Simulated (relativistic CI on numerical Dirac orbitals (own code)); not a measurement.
Relativistic CI calculation, with input and output: Yb³⁺

Yb³⁺. Computed at this level: Dirac-Coulomb-Breit CI, KLI orbitals optimised for each configuration, model QED (radiative potential, 1s self-energy scaled to tabulated hydrogen-like ionisation energies), valence Slater integrals scaled by 0.8, multiplet model of photoemission in the sudden approximation in a parametric crystal field (relativistic CI on numerical Dirac orbitals, in-house).

### The input
```
atom Yb  Z=70  charge=3  electrons=67
nucleus A=174  rms_radius_fm=5.3108
hamiltonian dirac-coulomb  breit=on  qed=on  c_scale=1
orbitals kli  potential=per-configuration
slater_scale 0.8
correlation none
mixing on
configurations
  [Xe] 4f13
  [Kr] 4d10 4f13 5s2 5p5
end
photoemission 5p T=300 lorentz=0.42 gauss=0.5
crystal_field D3h B20=-160 B40=-650 B60=-550 B66=400
```

The program writes its results to a structured record and prints no log; tables and figures of this report are taken from that record.

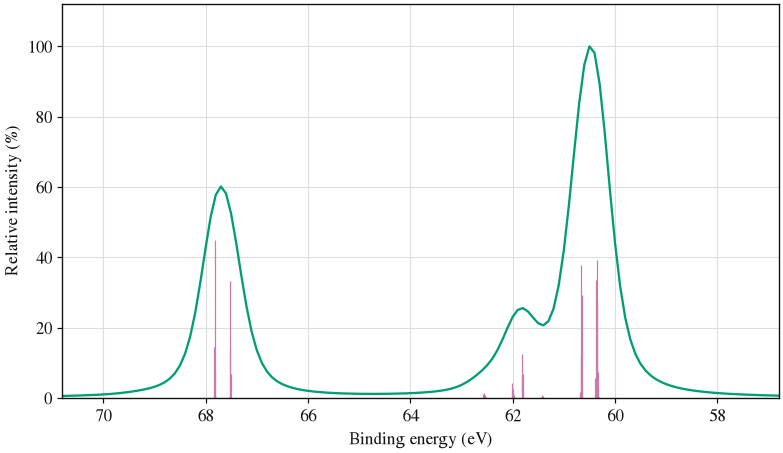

5p photoemission of Yb IV (Yb³⁺), [Xe] 4f¹³, in a field of D3h symmetry with B20 = −160, B40 = −650, B60 = −550, B66 = 400 cm⁻¹ (Wybourne parameters). Sticks are the strongest transitions, on a scale of their own. Multiplet model: relativistic Dirac–Coulomb–Breit theory, one configuration a step, Slater integrals scaled by 0.8, 300 K, Voigt broadening (Lorentzian 0.42 eV, Gaussian 0.5 eV full widths), computed with a radial Dirac CI code. The main maxima lie at 60.5 eV (100), 61.8 eV (26) and 67.7 eV (60), heights in % of the largest; the centroid is at 63.0 eV. The ground state has S = 0.50.

### Key numbers

| quantity | value |
| --- | --- |
| outcome | converged |
| hardware | 1 CPU thread, shared host |
| CPU time | 0.52 s |

### Notes

To bear in mind: free-ion energies without screening by ligands, so binding energies differ from solids by tens of eV.
